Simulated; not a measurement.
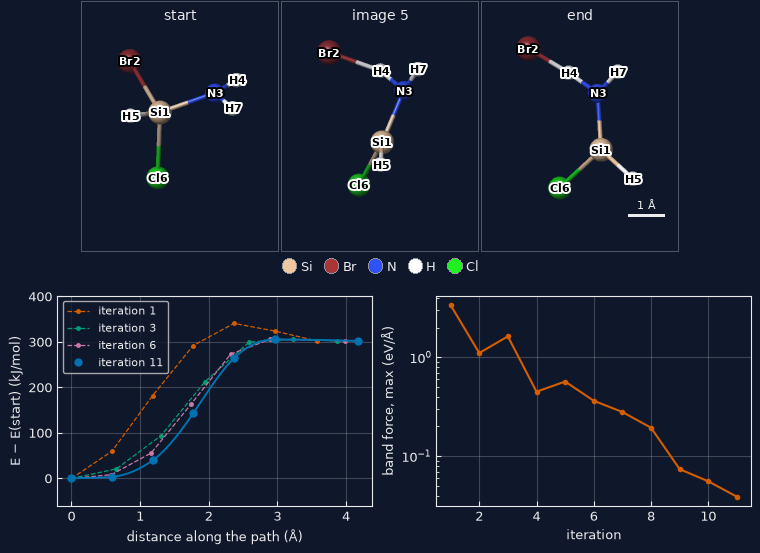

A search for the minimum-energy path of SiNH$_{3}$BrCl by the nudged elastic band. Images are numbered from 0 (start) to 6 (end). The plot follows the band through its iterations. Style: ball-and-stick. Shown from a free direction.

Method: RKS PBE0-D4/def2-SVP. Run with 5 movable images; climbing image.

**Judge this run.**

The run is converged, with reservations. The band converged in 11 iterations. The largest component of the band force went from 3.4 to 0.039 eV/Å. The climbing image converged on the top of the path. The largest force component is 0.33 eV/Å at the start and 0.41 eV/Å at the end; unless such forces sit on atoms held in place, that end is no minimum, and the barrier measured from it can be far off. The first iteration put the highest image at 340.8 kJ/mol. Forward barrier 305.5 kJ/mol, backward barrier 3.1 kJ/mol, with image 5 at the top; the reaction energy is +302.4 kJ/mol.

Timing: the run behind this (7 atoms in its input) took 1.7 min (wall time) on 4 threads of Arm Neoverse V2. Launch command: `dft run in.yaml --threads 4 --pin off --events-out ev --progress --plain --max-ram 9574MiB`. The host was shared, so the time is rough. The program was a development build.
